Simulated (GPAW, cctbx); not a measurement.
# KBr: does the functional change the density? PBE, LDA, RPBE and r²SCAN

KBr, cubic, space group Fm3̄m (No. 225), with a = 6.694 Å. The same cell was run with PBE, LDA, RPBE and r²SCAN in GPAW, and the bars show how far three structure factors of the conventional cell lie from those by PBE. The geometry is the one relaxed with PBE. Core electrons are frozen as in free atoms, for r²SCAN as in those by PBE.

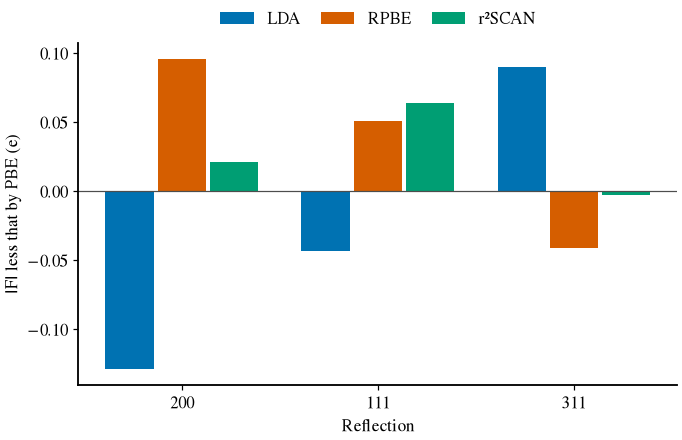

| functional | F(200) (e) | F(111) (e) | F(311) (e) |
| --- | --- | --- | --- |
| PBE | 182.397 | 61.677 | 53.361 |
| LDA | 182.268 | 61.634 | 53.451 |
| RPBE | 182.493 | 61.728 | 53.320 |
| r²SCAN | 182.418 | 61.741 | 53.358 |

The largest difference is −0.129 e, by LDA on 200. For comparison, bonding itself changes |F| of 200 by 0.797 e with PBE, so the choice of functional is a small correction to it.

Unless a measurement is named, the values are calculated.

What the underlying runs cost (KBr), on shared hosts:

| program | run | level | atoms | k-mesh | cutoff | hardware | runs | wall time |
| --- | --- | --- | --- | --- | --- | --- | --- | --- |
| GPAW | SCF and density | PBE | 2 | 5×5×5 | 450 eV | 4 MPI ranks of Arm Neoverse N1 | 1 | 7.7 s |
| cctbx | structure factors | – | – | – | – | 1 thread of Arm Neoverse N1 | 4 | 0.42 to 0.56 s each |
| GPAW | SCF and density | LDA | 2 | 5×5×5 | 450 eV | 4 MPI ranks of Arm Neoverse N1 | 1 | 6.8 s |
| GPAW | SCF and density | RPBE | 2 | 5×5×5 | 450 eV | 4 MPI ranks of Arm Neoverse N1 | 1 | 7.4 s |
| GPAW | SCF and density | r2SCAN | 2 | 5×5×5 | 450 eV | 4 MPI ranks of Arm Neoverse N1 | 1 | 31 s |

Each time is that of one step. Some steps read the files of earlier runs, which need not all be listed here.
